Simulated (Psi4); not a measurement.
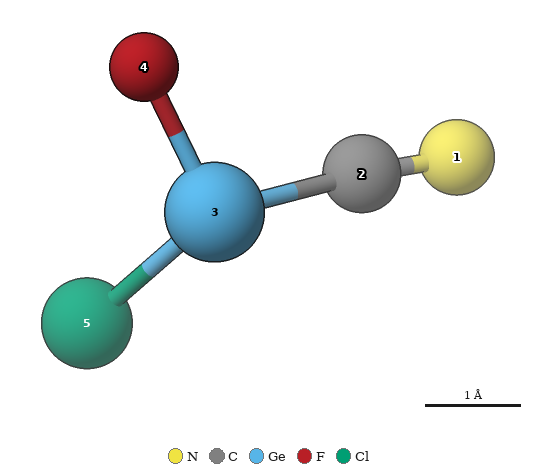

*The structure as given in the input (ball-and-stick view, seen at a tilt; atoms are numbered from 1 in the order of the input). Sticks mark near contacts.*

**Run report: CClFGeN, single-point calculation**

The run: single-point calculation of CClFGeN, multiplicity 2, SMILES N#[C][Ge]([F])[Cl]. Method and program: TPSSh/def2-SVP, UKS, dispersion D3(BJ) (Psi4 1.11).

The geometry comes from this level: PBE0-D4/def2-TZVP.

## Input file (cclfgen.inp)
```
memory 1600 mb

molecule system {
  0 2
  N      2.21060162    -2.51881595     2.94230358
  C      1.22397561    -1.42674322     1.33660329
  Ge    -0.11943069     0.24037316    -1.61269227
  F     -3.25429736    -0.64817606    -1.72607584
  Cl     0.03307021     4.21427823    -1.01856238
  units bohr
  symmetry c1
}

set globals {
  basis def2-SVP
  reference uks
}

energy('tpssh-d3bj')
```

Machine: 1 thread of AMD EPYC (Zen 3), 32 GiB of memory available, shared host.

Launched with:
```bash
psi4 cclfgen.inp cclfgen.out -n 1
```

## Log
```
Psi4 1.11 release

   => Loading Basis Set <=

    Name: DEF2-SVP
    Role: ORBITAL
    Keyword: BASIS

   => TPSSH-D3(BJ): Empirical Dispersion <=

        s6 =       1.000000
        s8 =       2.238200
        a1 =       0.452900
        a2 =       4.655000

         ---------------------------------------------------------
                                   SCF
                              UKS Reference
                        1 Threads,   1525 MiB Core
         ---------------------------------------------------------

  ==> Geometry <==

    Molecular point group: c1
    Full point group: C1

    Geometry (in Bohr), charge = 0, multiplicity = 2:

       Center              X                  Y                   Z               Mass
    ------------   -----------------  -----------------  -----------------  -----------------
         N            2.365617047374    -3.171423415708     3.789538247113    14.003074004430
         C            1.378991037374    -2.079350685708     2.183837957113    12.000000000000
         GE           0.035584737374    -0.412234305708    -0.765457602887    73.921177761000
         F           -3.099281932626    -1.300783525708    -0.878841172887    18.998403162730
         CL           0.188085637374     3.561670764292    -0.171327712887    34.968852682000

  Running in c1 symmetry.

  Rotational constants: A =      0.12480  B =      0.06913  C =      0.04960 [cm^-1]
  Rotational constants: A =   3741.46465  B =   2072.56857  C =   1487.09486 [MHz]
  Nuclear repulsion =  409.391810799970472

  Charge       = 0
  Multiplicity = 2
  Electrons    = 71
  Nalpha       = 36
  Nbeta        = 35

  ==> Algorithm <==

  SCF Algorithm Type is DF.
  DIIS enabled.
  MOM disabled.
  Fractional occupation disabled.
  Guess Type is SAD.
  Energy threshold   = 1.00e-06
  Density threshold  = 1.00e-06
  Integral threshold = 1.00e-12

  ==> Primary Basis <==

  Basis Set: DEF2-SVP
    Blend: DEF2-SVP
    Number of shells: 38
    Number of basis functions: 92
    Number of Cartesian functions: 99
    Spherical Harmonics?: true
    Max angular momentum: 2

  ==> DFT Potential <==

   => LibXC <=

    Version 7.1.2

   => Composite Functional: TPSSH-D3BJ2B <=

    TPSSh-d3bj2b Hyb-GGA Exchange-Correlation Functional

    Deriv               =              1
    GGA                 =           TRUE
    Meta                =           TRUE

    Exchange Hybrid     =           TRUE
    MP2 Hybrid          =          FALSE

   => Exchange Functionals <=

    0.9000   Tao, Perdew, Staroverov & Scuseria

   => Exact (HF) Exchange <=

    0.1000               HF

   => Correlation Functionals <=

    1.0000   Tao, Perdew, Staroverov & Scuseria

   => LibXC Density Thresholds  <==

    XC_HYB_MGGA_XC_TPSSH:  1.00E-15

   => Molecular Quadrature <=

    Radial Scheme          =       TREUTLER
    Pruning Scheme         =           NONE
    Nuclear Scheme         =       TREUTLER

    Blocking Scheme        =         OCTREE
    BS radius alpha        =              1
    Pruning alpha          =              1
    Radial Points          =             75
    Spherical Points       =            302
    Total Points           =         107325
    Total Blocks           =            878
    Max Points             =            256
    Max Functions          =             89
    Weights Tolerance      =       1.00E-15

   => Loading Basis Set <=

    Name: (DEF2-SVP AUX)
    Role: JKFIT
    Keyword: DF_BASIS_SCF

  ==> Integral Setup <==

  DFHelper Memory: AOs need 0.043 GiB; user supplied 0.633 GiB.
  SCF_SUBTYPE=INCORE selected. In-core MEM_DF algorithm will be used.
  Using in-core AOs.

  ==> MemDFJK: Density-Fitted J/K Matrices <==

    J tasked:                   Yes
    K tasked:                   Yes
    wK tasked:                   No
    Memory [MiB]:               647
    Algorithm:                 Core
    Schwarz Cutoff:           1E-12
    Mask sparsity (%):       4.4896
    Fitting Condition:        1E-10

   => Auxiliary Basis Set <=

  Basis Set: (DEF2-SVP AUX)
    Blend: DEF2-UNIVERSAL-JKFIT
    Number of shells: 173
    Number of basis functions: 623
    Number of Cartesian functions: 801
    Spherical Harmonics?: true
    Max angular momentum: 5

  Cached 100.0% of DFT collocation blocks in 0.485 [GiB].

  Minimum eigenvalue in the overlap matrix is 4.0907263173E-03.
  Reciprocal condition number of the overlap matrix is 1.0647914146E-03.
    Using symmetric orthogonalization.

  ==> Pre-Iterations <==

  SCF Guess: Superposition of Atomic Densities via on-the-fly atomic UHF (no occupation information).

   -------------------------
    Irrep   Nso     Nmo
   -------------------------
     A         92      92
   -------------------------
    Total      92      92
   -------------------------

  ==> Iterations <==

                           Total Energy        Delta E     RMS |[F,P]|

   @DF-UKS iter SAD: -2725.77061581637781   -2.72577e+03   0.00000e+00
   @DF-UKS iter   1: -2727.83945971769072   -2.06884e+00   2.67481e-02 ADIIS/DIIS
   @DF-UKS iter   2: -2724.98978395416134    2.84968e+00   5.46254e-02 ADIIS/DIIS
   @DF-UKS iter   3: -2729.26683032579331   -4.27705e+00   5.42822e-03 ADIIS/DIIS
   @DF-UKS iter   4: -2729.30572905246345   -3.88987e-02   3.09675e-03 ADIIS/DIIS
   @DF-UKS iter   5: -2729.35328019998678   -4.75511e-02   6.31096e-04 ADIIS/DIIS
   @DF-UKS iter   6: -2729.35385974575775   -5.79546e-04   5.01266e-04 ADIIS/DIIS
   @DF-UKS iter   7: -2729.35473669403882   -8.76948e-04   2.08313e-04 ADIIS/DIIS
   @DF-UKS iter   8: -2729.35490494767555   -1.68254e-04   5.26968e-05 DIIS
   @DF-UKS iter   9: -2729.35491396671614   -9.01904e-06   1.82767e-05 DIIS
   @DF-UKS iter  10: -2729.35491563369033   -1.66697e-06   4.68517e-06 DIIS
   @DF-UKS iter  11: -2729.35491576085406   -1.27164e-07   1.19553e-06 DIIS
   @DF-UKS iter  12: -2729.35491577573293   -1.48789e-08   4.68491e-07 DIIS
  Energy and wave function converged.

  ==> Post-Iterations <==

   Electrons on quadrature grid:
      Nalpha   =   36.0000116390 ; deviation = 1.164e-05
      Nbeta    =   35.0000111664 ; deviation = 1.117e-05
      Ntotal   =   71.0000228054 ; deviation = 2.281e-05

   @Spin Contamination Metric:   2.203941709E-03
   @S^2 Expected:                7.500000000E-01
   @S^2 Observed:                7.522039417E-01
   @S   Expected:                5.000000000E-01
   @S   Observed:                5.000000000E-01

    Orbital Energies [Eh]
    ---------------------

    Alpha Occupied:

       1A   -398.524327     2A   -101.389766     3A    -49.660726
       4A    -44.166523     5A    -44.165642     6A    -44.165468
       7A    -24.622887     8A    -14.294096     9A    -10.177012
      10A     -9.416503    11A     -7.171021    12A     -7.162945
      13A     -7.162163    14A     -6.249795    15A     -4.419235
      16A     -4.417551    17A     -4.416419    18A     -1.266220
      19A     -1.253700    20A     -1.251784    21A     -1.250947
      22A     -1.249840    23A     -1.132930    24A     -0.900505
      25A     -0.838456    26A     -0.607669    27A     -0.487512
      28A     -0.449516    29A     -0.427492    30A     -0.405273
      31A     -0.373389    32A     -0.368025    33A     -0.359880
      34A     -0.351460    35A     -0.344374    36A     -0.274001

    Alpha Virtual:

      37A     -0.067953    38A     -0.062363    39A      0.022541
      40A      0.042990    41A      0.054361    42A      0.106311
      43A      0.202269    44A      0.259856    45A      0.302241
      46A      0.358595    47A      0.365591    48A      0.406753
      49A      0.434683    50A      0.492778    51A      0.530265
      52A      0.549761    53A      0.575723    54A      0.619618
      55A      0.659877    56A      0.686182    57A      0.731764
      58A      0.755494    59A      0.766537    60A      0.791938
      61A      0.848557    62A      0.869373    63A      0.870591
      64A      0.935796    65A      0.946185    66A      0.949226
      67A      1.129787    68A      1.200900    69A      1.226928
      70A      1.268461    71A      1.321226    72A      1.574432
      73A      1.586084    74A      1.638929    75A      1.657643
      76A      1.715439    77A      2.215740    78A      2.223251
      79A      2.283587    80A      2.299559    81A      2.377537
      82A      2.406597    83A      2.414338    84A      2.660614
      85A      2.842816    86A      2.852149    87A      3.054904
      88A      3.062348    89A      3.091155    90A      3.113451
      91A      3.287641    92A      3.441079

    Beta Occupied:

       1A   -398.522959     2A   -101.388623     3A    -49.660204
       4A    -44.165532     5A    -44.164907     6A    -44.164847
       7A    -24.619596     8A    -14.293024     9A    -10.174785
      10A     -9.415491    11A     -7.168524    12A     -7.161609
      13A     -7.161401    14A     -6.247670    15A     -4.417135
      16A     -4.415712    17A     -4.413974    18A     -1.263158
      19A     -1.251210    20A     -1.247645    21A     -1.247106
      22A     -1.246123    23A     -1.126276    24A     -0.897562
      25A     -0.831178    26A     -0.592188    27A     -0.475934
      28A     -0.440380    29A     -0.415983    30A     -0.400498
      31A     -0.365160    32A     -0.363595    33A     -0.357574
      34A     -0.346690    35A     -0.341529

    Beta Virtual:

      36A     -0.190453    37A     -0.057314    38A     -0.051572
      39A      0.035813    40A      0.060207    41A      0.074832
      42A      0.112221    43A      0.210366    44A      0.276659
      45A      0.311571    46A      0.380846    47A      0.385900
      48A      0.432714    49A      0.443731    50A      0.506256
      51A      0.534223    52A      0.555434    53A      0.585686
      54A      0.626358    55A      0.663663    56A      0.693180
      57A      0.738080    58A      0.758955    59A      0.776876
      60A      0.801365    61A      0.853148    62A      0.874902
      63A      0.880412    64A      0.942409    65A      0.951182
      66A      0.953621    67A      1.135431    68A      1.207315
      69A      1.232494    70A      1.275034    71A      1.325934
      72A      1.578449    73A      1.589863    74A      1.645562
      75A      1.664879    76A      1.721044    77A      2.220266
      78A      2.226811    79A      2.293540    80A      2.310207
      81A      2.388639    82A      2.418627    83A      2.426434
      84A      2.668210    85A      2.846065    86A      2.857036
      87A      3.059442    88A      3.066990    89A      3.098849
      90A      3.119483    91A      3.291230    92A      3.448063

    Final Occupation by Irrep:
              A
    DOCC [    35 ]
    SOCC [     1 ]
    NA   [    36 ]
    NB   [    35 ]

  @DF-UKS Final Energy: -2729.35491577573293

   => Energetics <=

    Nuclear Repulsion Energy =            409.3918107999704716
    One-Electron Energy =               -4607.8137574621905515
    Two-Electron Energy =                1586.4438695351120714
    DFT Exchange-Correlation Energy =    -117.3712287561202032
    Empirical Dispersion Energy =          -0.0056098925048295
    VV10 Nonlocal Energy =                  0.0000000000000000
    Total Energy =                      -2729.3549157757329340

  UHF NO Occupations:
  HONO-2 :   34  A 1.9998988
  HONO-1 :   35  A 1.9993015
  HONO-0 :   36  A 1.0000000
  LUNO+0 :   37  A 0.0006985
  LUNO+1 :   38  A 0.0001012
  LUNO+2 :   39  A 0.0000825
  LUNO+3 :   40  A 0.0000649

Computation Completed

Properties will be evaluated at   0.000000,   0.000000,   0.000000 [a0]

Properties computed using the SCF density matrix

 Multipole Moments:

 ------------------------------------------------------------------------------------
     Multipole            Electronic (a.u.)      Nuclear  (a.u.)        Total (a.u.)
 ------------------------------------------------------------------------------------

 L = 1.  Multiply by 2.5417464519 to convert [e a0] to [Debye]
 Dipole X            :         -1.1357046            1.2758956            0.1401910
 Dipole Y            :         -0.6374786            0.9737855            0.3363068
 Dipole Z            :         -5.2459851            4.3130105           -0.9329746
 Magnitude           :                                                    1.0015975

 ------------------------------------------------------------------------------------

	total time  =         19 seconds =       0.32 minutes

    Psi4 run time: 0:00:18.93
```

## Results in brief

```json
{"quantity": "outcome", "value": "converged"}
{"quantity": "total energy", "value": "−2729.354916 hartree"}
{"quantity": "dispersion energy", "value": "−0.005610 hartree"}
{"quantity": "basis functions", "value": "92"}
{"quantity": "⟨S²⟩", "value": "0.752"}
{"quantity": "dipole moment", "value": "2.55 D"}
{"quantity": "wall time", "value": "20 s"}
{"quantity": "peak memory", "value": "0.76 GiB"}
```
